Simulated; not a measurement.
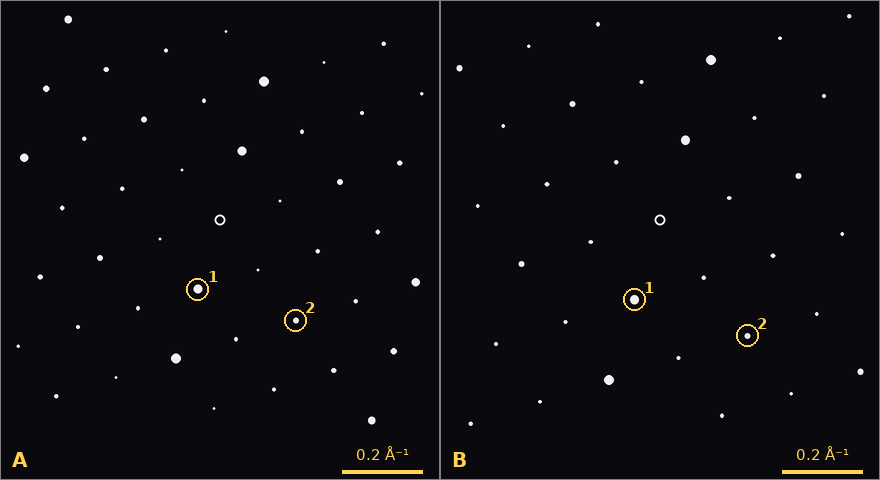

Kinematic electron diffraction patterns (300 kV, B = 0.5 Å², same scale) along [001] of the run's own cell, for the start and the end of one relaxation of Ga6PbSe with the program, DFT, PAW plane waves, r2scan. k mesh 6×6×6. The start is a generated model structure, and the relaxation ends in the nearest stationary point of its symmetry, not necessarily the ground state. Spot 1 is -1 -1 0 and spot 2 is 0 -2 0 in both.

Start structure:

```
Ga Se Pb
1.0
     0.00000    4.74052    4.74052
     4.74052    0.00000    4.74052
     4.74052    4.74052    0.00000
Ga Se Pb
6 1 1
Direct
  0.75000 0.25000 0.25000
  0.25000 0.75000 0.25000
  0.25000 0.75000 0.75000
  0.75000 0.25000 0.75000
  0.25000 0.25000 0.75000
  0.75000 0.75000 0.25000
  0.50000 0.50000 0.50000
  0.00000 0.00000 0.00000
```

### Which pattern belongs to the start structure, and which to the relaxed one?

B is the start: its cell gives d(1) = 4.741 Å, d(2) = 2.737 Å and an angle of 54.7°. A is the relaxed structure, with d(1) = 5.476 Å (+15.5 %), d(2) = 3.161 Å (+15.5 %) and 54.7°.

### Summarise the relaxation behind the change.

The volume changed by +54.1 % to 41.05 Å³ an atom; with the mean shift removed, the atoms moved by up to 0.17 Å relative to the cell; the space group stayed Fm-3m (No. 225); the free energy fell by 660 meV an atom. Relaxed cell: a = 7.744 Å, b = 7.744 Å, c = 7.744 Å, α = 60.00°, β = 60.00°, γ = 60.00°.

Run time: the run behind this (8 atoms in its input) took 2.1 min on 2 threads of Intel Xeon Platinum 8488C (Sapphire Rapids), with a peak memory of 1.8 GiB. The command was `dft run input.yaml --threads 2 --pin off --max-ram 2560MiB --backend cpu --events-out ev --progress --plain --runs-dir out`. The host was shared with other jobs. The program was a development build.
